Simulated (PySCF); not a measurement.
## CH₆OSSi₂: geometry relaxation

The run: geometry relaxation of CH₆OSSi₂, multiplicity 3, SMILES CO[Si]S[SiH3]. Method and program: PBE0-D3(BJ)/def2-SVP geometry optimisation, gas phase (PySCF 2.14.0).

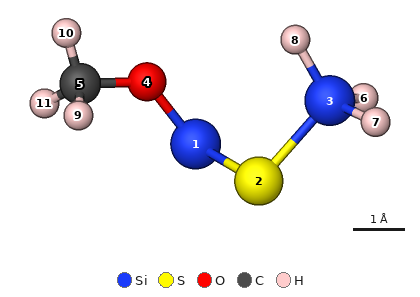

*The structure as given in the input (ball-and-stick view, seen at a tilt; atoms are numbered from 1 in the order of the input).*

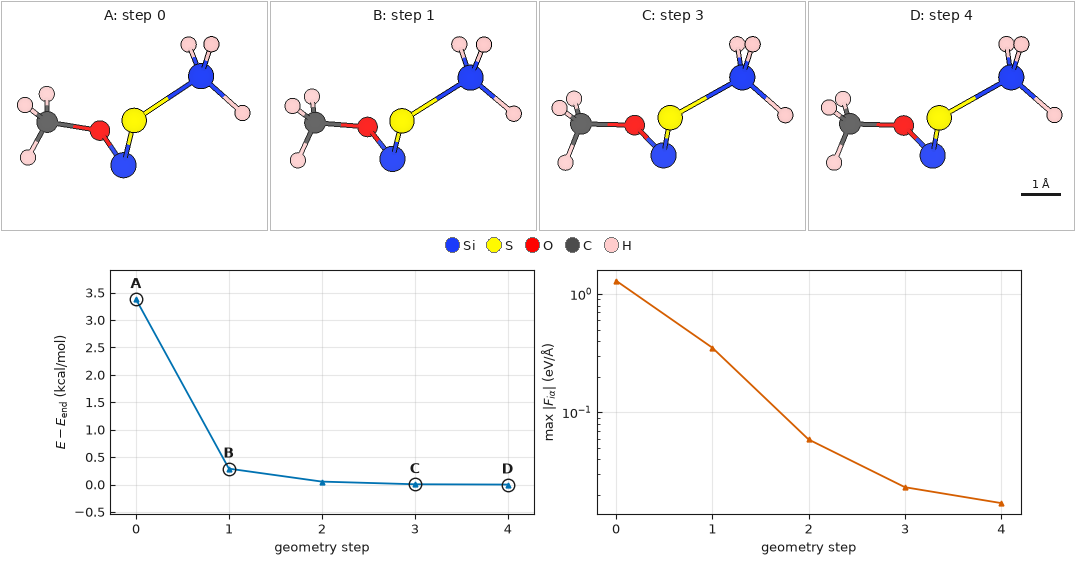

*Frames of the relaxation (ball-and-stick view, seen at an oblique angle) above the curves, on which the letters mark them (steps are counted from 0).*

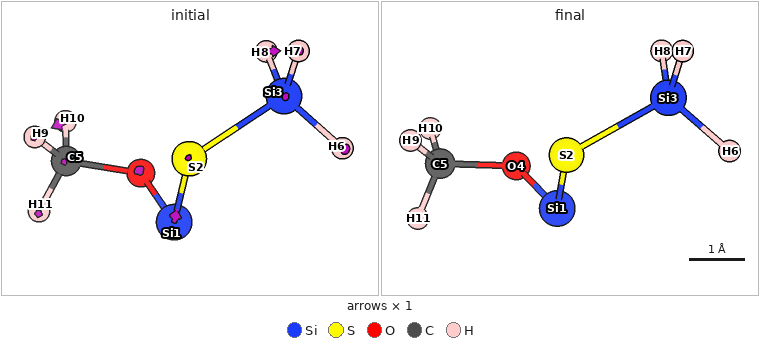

*Before (left) and after (right) the relaxation, at one scale (ball-and-stick view, seen at an oblique angle). The pink arrows give the displacements, at true length.*

The atom that moves furthest after the best rigid fit is H10 (0.32 Å). By element the largest moves are H 0.32 Å, Si 0.29 Å, O 0.24 Å, C 0.12 Å, S 0.11 Å. Among the contacts that change: Si3–H8 1.439 → 1.491 Å, Si3–H6 1.453 → 1.491 Å, Si1–S2 2.179 → 2.145 Å, O4–C5 1.432 → 1.409 Å. Among the angles that change: S2–Si1–O4 112.9° → 120.0°, Si1–O4–C5 129.3° → 125.5°, S2–Si3–H6 106.7° → 110.3°. After 4 geometry steps the energy has fallen by 3.38 kcal/mol. The largest force component goes from 1.3 to 0.017 eV/Å. (Atoms are counted from 1 in the order of the input.)

These pictures come from the run below.

The input
```
{"job": {"xc": "PBE0", "basis": "def2-SVP", "d3": "d3bj", "grid": 2, "kind": "geom", "shake": 0.01}, "charge": 0, "multiplicity": 3}
Si    -0.111976    -1.423075    -0.525958
S      1.470562    -1.003961     0.911375
Si     2.518176     0.541465    -0.150346
O     -1.261841    -0.245554    -0.575308
C     -2.477118    -0.134292     0.172964
H      2.997542    -0.051599    -1.386905
H      3.631564     0.887579     0.765952
H      1.634246     1.658534    -0.353771
H     -2.262332    -0.152002     1.272810
H     -2.927573     0.828722    -0.063482
H     -3.178563    -0.934317    -0.057032
```

The first line tells a small driver script what to run in PySCF; the rest is the geometry in Å.

Command:
```bash
OMP_NUM_THREADS=1 python <driver script> task.json out
```

Log
```
step   0  E = -1093.18208788  max force = 0.025270
step   1  E = -1093.18701422  max force = 0.006854
step   2  E = -1093.18739071  max force = 0.001147
step   3  E = -1093.18746805  max force = 0.000452
step   4  E = -1093.18747668  max force = 0.000333
optimisation converged
```

Trajectory as extended XYZ (Å, eV, eV/Å), 5 frames, from step=0 to step=4
```
11
Properties=species:S:1:pos:R:3:forces:R:3 step=0 energy=-29746.99978
Si   -0.1120   -1.4231   -0.5260    0.6989  -0.0254   0.4651
S     1.4706   -1.0040    0.9114   -0.3942  -0.5072   0.0426
Si    2.5182    0.5415   -0.1504    0.1922  -0.7760   0.6839
O    -1.2618   -0.2455   -0.5753   -1.2995   0.4206   0.0607
C    -2.4771   -0.1343    0.1730    1.2912  -0.0070   0.5861
H     2.9975   -0.0516   -1.3869    0.3326  -0.0580  -0.7091
H     3.6316    0.8876    0.7660    0.2089   0.1782   0.0216
H     1.6342    1.6585   -0.3538   -0.5251   0.8757  -0.2676
H    -2.2623   -0.1520    1.2728   -0.1045  -0.0410  -0.5358
H    -2.9276    0.8287   -0.0635   -0.1601   0.2730  -0.1683
H    -3.1786   -0.9343   -0.0570   -0.2405  -0.3328  -0.1790
11
Properties=species:S:1:pos:R:3:forces:R:3 step=1 energy=-29747.13384
Si   -0.1043   -1.2685   -0.4730   -0.0670   0.0773  -0.0244
S     1.4770   -1.0625    0.9650   -0.0594   0.0542  -0.0560
Si    2.5660    0.4628   -0.1305    0.0947  -0.1482   0.1763
O    -1.3224   -0.1246   -0.5633    0.3524  -0.1372  -0.1623
C    -2.5150   -0.1240    0.1688   -0.2387   0.0767   0.0995
H     3.0439   -0.0812   -1.4272    0.0428  -0.0196  -0.0773
H     3.7276    0.8425    0.7314    0.0101   0.0115  -0.0171
H     1.7012    1.6454   -0.3514   -0.0992   0.1226  -0.0441
H    -2.3265   -0.1467    1.2538   -0.0116  -0.0152   0.0814
H    -3.0521    0.8072   -0.0706   -0.0411  -0.0462   0.0229
H    -3.1630   -0.9790   -0.0926    0.0169   0.0241   0.0011
11
Properties=species:S:1:pos:R:3:forces:R:3 step=2 energy=-29747.14408
Si   -0.1192   -1.1871   -0.5212   -0.0479   0.0356   0.0180
S     1.4318   -0.9957    0.9501   -0.0173   0.0261  -0.0470
Si    2.6219    0.4592   -0.1342    0.0013  -0.0230   0.0590
O    -1.3716   -0.0827   -0.5675    0.0316  -0.0158  -0.0061
C    -2.5592   -0.1432    0.1862   -0.0483  -0.0260   0.0564
H     3.1449   -0.1382   -1.3949    0.0112   0.0035  -0.0026
H     3.7572    0.8324    0.7650    0.0056  -0.0016  -0.0119
H     1.8021    1.6663   -0.4363   -0.0026   0.0040  -0.0163
H    -2.3571   -0.1902    1.2707    0.0238   0.0012  -0.0235
H    -3.1436    0.7668   -0.0180    0.0291  -0.0020  -0.0195
H    -3.1748   -1.0163   -0.0896    0.0136  -0.0021  -0.0064
11
Properties=species:S:1:pos:R:3:forces:R:3 step=3 energy=-29747.14619
Si   -0.1382   -1.1260   -0.5572    0.0015  -0.0178   0.0181
S     1.3941   -0.9449    0.9332    0.0046   0.0094  -0.0233
Si    2.6569    0.4583   -0.1346   -0.0163   0.0229   0.0029
O    -1.4153   -0.0535   -0.5750   -0.0078   0.0184  -0.0109
C    -2.5879   -0.1603    0.1989    0.0060  -0.0155   0.0132
H     3.2097   -0.1755   -1.3658   -0.0024   0.0042   0.0103
H     3.7736    0.8212    0.7913    0.0001  -0.0066  -0.0012
H     1.8795    1.6803   -0.4930    0.0160  -0.0216   0.0009
H    -2.3607   -0.2121    1.2778   -0.0023   0.0057  -0.0112
H    -3.2007    0.7338    0.0120   -0.0006   0.0051  -0.0004
H    -3.1785   -1.0499   -0.0771    0.0010  -0.0041   0.0016
11
Properties=species:S:1:pos:R:3:forces:R:3 step=4 energy=-29747.14642
Si   -0.1430   -1.1272   -0.5662    0.0070  -0.0168   0.0105
S     1.3875   -0.9429    0.9250    0.0011   0.0042  -0.0103
Si    2.6575    0.4605   -0.1326   -0.0015   0.0090   0.0014
O    -1.4223   -0.0574   -0.5855   -0.0125   0.0171  -0.0034
C    -2.5877   -0.1616    0.2001    0.0064  -0.0076  -0.0024
H     3.2168   -0.1719   -1.3612   -0.0013   0.0002   0.0015
H     3.7702    0.8175    0.8000   -0.0016  -0.0029   0.0018
H     1.8864    1.6842   -0.4945    0.0036  -0.0052  -0.0001
H    -2.3504   -0.1990    1.2770   -0.0004   0.0036   0.0002
H    -3.2069    0.7271    0.0082   -0.0012   0.0007  -0.0011
H    -3.1756   -1.0579   -0.0600    0.0004  -0.0022   0.0020
```

Results in brief

```tsv
quantity	value
outcome	converged
total energy	−1093.187477 hartree
⟨S²⟩	2.004
dipole moment	0.93 D
point group	C1
hardware	1 CPU thread, shared host
wall time	28 s
peak memory	0.56 GiB
```

Hardware: one thread of AMD EPYC 9R45. The machine was shared with other jobs.
